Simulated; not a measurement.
System: SbAuCl4.

The calculation's input:

```
crystal:
  lattice:
    - [4.8129324587, 0.0, 0.0]
    - [0.0, 4.8129324587, 0.0]
    - [0.0, 0.0, 7.6117953903]
  atoms:
    - { symbol: Sb, position: [0.0, 0.0, 0.0] }
    - { symbol: Au, position: [0.5, 0.5, 0.5] }
    - { symbol: Cl, position: [0.5, 0.5, 0.814243016] }
    - { symbol: Cl, position: [0.5, 0.5, 0.185756984] }
    - { symbol: Cl, position: [0.5, 0.0, 0.5] }
    - { symbol: Cl, position: [0.0, 0.5, 0.5] }
kpoints:
  mp_grid: { grid: [6, 6, 4] }
  band_path:
    path:
      - [0.0, 0.0, 0.0]
      - [0.0, 0.5, 0.0]
      - [0.5, 0.5, 0.0]
      - [0.0, 0.0, 0.5]
      - [0.0, 0.5, 0.5]
      - [0.5, 0.5, 0.5]
    npoints: 1
hamiltonian:
  xc: r2scan
  dispersion: rvv10
scf:
  occupations: { method: fermi_dirac, width: 0.03 }
  n_extra_bands: 5
output:
  forces: true
  stress: true
  eigenvalues: true
  write_density: true
  write_potential: true
  elf: true
  volumetric_format: npy
```

Launched as:

```sh
dft run input.yaml --threads 2 --pin off --max-ram 2211MiB --backend cpu --events-out ev --progress --plain --runs-dir out
```

Below, planes, directions and counts refer to the conventional cell (a = 4.81 Å, b = 4.81 Å, c = 7.61 Å, α = 90.00°, β = 90.00°, γ = 90.00°).

Space group P4/mmm; a cell that goes back to a database of computed crystals (as listed there, or changed since), not necessarily the ambient phase; started from the RbAlF4-123 prototype, which need not be the ambient phase.

Computed with an electronic-structure code, DFT, r2SCAN+rVV10, plane waves, PAW.

Q: What can the converged valence pseudo-density and electron localisation function tell about the bonding?

A: Au–Cl (2.41 Å): ρ at the midpoint is about 0.57 e/Å³; the ELF peaks at about 0.75 in the valence shell of Cl, 0.7 Å from its nucleus, and drops to about 0.25 between the two atoms.

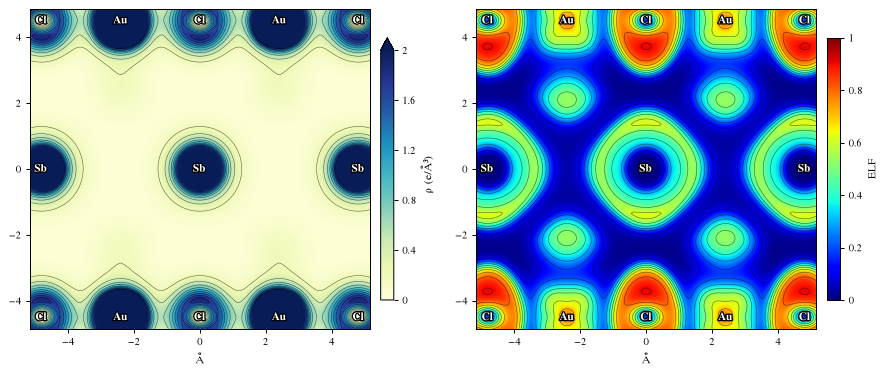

Computed valence pseudo-density and electron localisation function on the (011) plane of the conventional cell, in this order. 

Core electrons are frozen (PAW), and the valence fields are smoothed inside the atomic spheres.

Cost: the r2SCAN+rVV10 single point behind this (6 atoms in its input) took 9.9 s (wall time) on 2 threads of AMD EPYC 9R45 (Zen 5), with a peak memory of 1.1 GiB. The host was shared, so the time is rough. The program was a development build.
